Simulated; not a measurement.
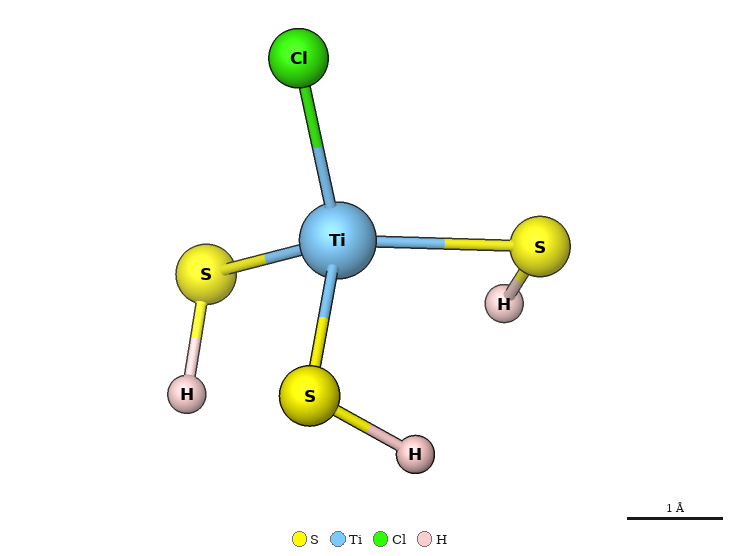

The structure as it stands in the input.

Input:

```yaml
crystal:
  periodic: [false, false, false]
  atoms:
    - {symbol: S, position_ang: [-1.619347, 1.359946, -0.222389]}
    - {symbol: Ti, position_ang: [0.459839, 0.478852, 0.038813]}
    - {symbol: S, position_ang: [0.492166, -0.788514, 1.925678]}
    - {symbol: S, position_ang: [0.928939, -0.846406, -1.747610]}
    - {symbol: Cl, position_ang: [1.930027, 2.073552, 0.188830]}
    - {symbol: H, position_ang: [-2.137063, 0.477995, 0.653534]}
    - {symbol: H, position_ang: [0.408507, -1.921758, 1.203261]}
    - {symbol: H, position_ang: [-0.370968, -0.890568, -2.096016]}
basis:
  gaussian: {orbitals: def2-SVP}
magnetization: {spin_polarized: true, initial_magnetization: 0}
hamiltonian: {xc: {name: PBE}, dispersion: d4}
md: {timestep: 1 fs, n_steps: 50, ensemble: nvt_langevin, temperature: 300, initial_velocities: maxwell_boltzmann, friction: 0.01, seed: 92}
```

It was started with:

```sh
dft run in.yaml --threads 4 --pin off --events-out ev --progress --plain --max-ram 10444MiB
```

Result (its end):

```
mean field -68156.14756062 eV, -2504.6922249568 hartree, gradient 2.5e-5 eV, S^2 0.000000; 0 other end points of the search recorded, 0 dependent functions left out
the calculation of the forces begins
reference -68156.14765507 eV, -2504.6922284276 hartree; 45, 45 occupied and 73, 73 virtual orbitals, 1364 factors
md step    47: t =    47.00 fs  T =   192.2 K  F+E_penalty+E_count = -68156.48031123 eV  E_kin = 0.198758 eV  (34 SCF iters, 3 dispersion substeps)
these checks for a lower state are left out or cut short: starts, cluster_reference, orbital_swaps, neighbouring_geometries, increment
1364 factors; their error is unknown
mean field -68156.13747286 eV, -2504.6918542385 hartree, gradient 1.4e-5 eV, S^2 0.000000; 0 other end points of the search recorded, 0 dependent functions left out
the calculation of the forces begins
reference -68156.13756740 eV, -2504.6918577128 hartree; 45, 45 occupied and 73, 73 virtual orbitals, 1364 factors
md step    48: t =    48.00 fs  T =   194.6 K  F+E_penalty+E_count = -68156.47041019 eV  E_kin = 0.201281 eV  (33 SCF iters, 3 dispersion substeps)
these checks for a lower state are left out or cut short: starts, cluster_reference, orbital_swaps, neighbouring_geometries, increment
1364 factors; their error is unknown
mean field -68156.12266768 eV, -2504.6913101580 hartree, gradient 2.2e-5 eV, S^2 0.000000; 0 other end points of the search recorded, 0 dependent functions left out
the calculation of the forces begins
reference -68156.12276230 eV, -2504.6913136353 hartree; 45, 45 occupied and 73, 73 virtual orbitals, 1364 factors
md step    49: t =    49.00 fs  T =   205.2 K  F+E_penalty+E_count = -68156.45582346 eV  E_kin = 0.212200 eV  (33 SCF iters, 3 dispersion substeps)
these checks for a lower state are left out or cut short: starts, cluster_reference, orbital_swaps, neighbouring_geometries, increment
1364 factors; their error is unknown
mean field -68156.10953967 eV, -2504.6908277126 hartree, gradient 2.4e-5 eV, S^2 0.000000; 0 other end points of the search recorded, 0 dependent functions left out
the calculation of the forces begins
reference -68156.10963436 eV, -2504.6908311925 hartree; 45, 45 occupied and 73, 73 virtual orbitals, 1364 factors
1364 factors; their error is unknown
mean field -68156.10953967 eV, -2504.6908277126 hartree, gradient 2.4e-5 eV, S^2 0.000000; 1 other end points of the search recorded, 0 dependent functions left out
the calculation of the forces begins
reference -68156.10963436 eV, -2504.6908311925 hartree; 45, 45 occupied and 73, 73 virtual orbitals, 1364 factors
md step    50: t =    50.00 fs  T =   188.6 K  F+E_penalty+E_count = -68156.44295712 eV  E_kin = 0.195049 eV  (23 SCF iters, 3 dispersion substeps)
Total energy: -68156.44305181 eV, -2504.7030840576 hartree
Atom 0 at    -1.695248     1.295567    -0.026459 Å, force     0.290402     0.058847    -0.800113 eV/Å
Atom 1 at     0.457929     0.474799    -0.029554 Å, force     0.779176     0.781651     0.532035 eV/Å
Atom 2 at     0.558507    -0.728532     1.970288 Å, force     0.089351     0.127252    -0.566996 eV/Å
Atom 3 at     0.910987    -0.825645    -1.855660 Å, force     0.670379     0.359460     0.175716 eV/Å
Atom 4 at     1.989905     2.134995     0.105555 Å, force    -0.789617    -0.819195    -0.093673 eV/Å
Atom 5 at    -1.555951     0.854356     1.235579 Å, force    -0.108578    -0.183713     0.665752 eV/Å
Atom 6 at     0.324359    -1.833790     1.196648 Å, force     0.014204    -0.026569     0.077517 eV/Å
Atom 7 at    -0.365790    -1.152812    -1.631080 Å, force    -0.945318    -0.297733     0.009762 eV/Å
Dipole moment:    -0.268469    -0.377370     0.004369 e Å
```

Self-consistency was reached.

Timing: the run behind this (8 atoms in its input) took 2.3 min (wall time) on 4 threads of Arm Neoverse V2. The host was shared, and the program was a development build.
